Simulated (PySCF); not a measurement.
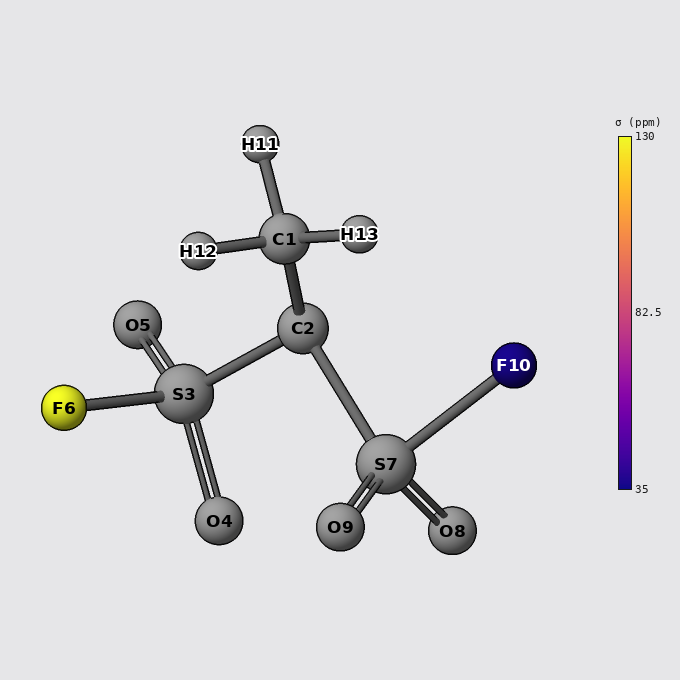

Atoms are coloured by their isotropic NMR shieldings (F only, the others grey). State: charge −1, singlet. Geometry: a frame of a GFN2-xTB molecular-dynamics simulation, not a minimum. Method: GIAO PBE0/pcSseg-1 NMR shielding, non-relativistic, gas phase (PySCF 2.14.0).

Give the isotropic NMR shieldings of the F atoms atom by atom.

```
atom  σ (ppm)
  F6    129.3
 F10     36.8
```

Time and hardware: the PBE0/pcSseg-1 NMR shielding run behind this (13 atoms in its input) took 84 s of wall time on one thread (processor not recorded).
